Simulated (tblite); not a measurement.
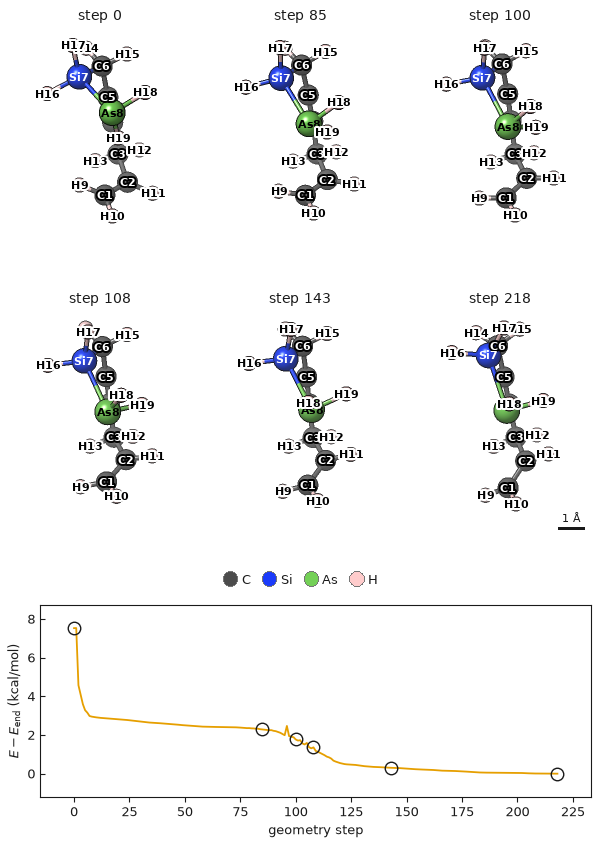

Frames of a relaxation of C$_{6}$H$_{11}$AsSi, marked on the history of the run. A ball-and-stick model, seen from a free direction.

These are results of tblite 0.8.0, GFN2-xTB geometry optimisation, gas phase, not measurements. 

Describe the path.

Answer. An H atom moves most after the best rigid fit: 2.03 Å. Largest moves by element: H 2.03 Å, As 1.07 Å, C 0.47 Å, Si 0.40 Å. Some distances before and after: As–H 1.567 → 1.499 Å, C–Si 1.868 → 1.929 Å, C–C 1.470 → 1.441 Å, C–H 1.117 → 1.090 Å. Bond angles that change, for instance: As–Si–H 109.5° → 117.7°, C–C–H 119.4° → 114.9°, H–Si–H 109.9° → 106.0°. Among other motions, groups turn about As–Si by about 120°, C–C by about 50°, C–Si by about 45°. After 218 geometry steps the energy has fallen by 7.52 kcal/mol. Cost: 2.5 s on 1 thread of Intel(R) Xeon(R) Processor @ 2.70GHz, with other jobs on the host. From step 0 to 85: an H atom moves most (0.63 Å), energy −5.24 kcal/mol. From step 85 to 100: an H atom moves most (0.47 Å), energy −0.52 kcal/mol. From step 100 to 108: an H atom moves most (0.45 Å), energy −0.41 kcal/mol. From step 108 to 143: an H atom moves most (0.71 Å), energy −1.06 kcal/mol. From step 143 to 218: an H atom moves most (0.59 Å), energy −0.30 kcal/mol.
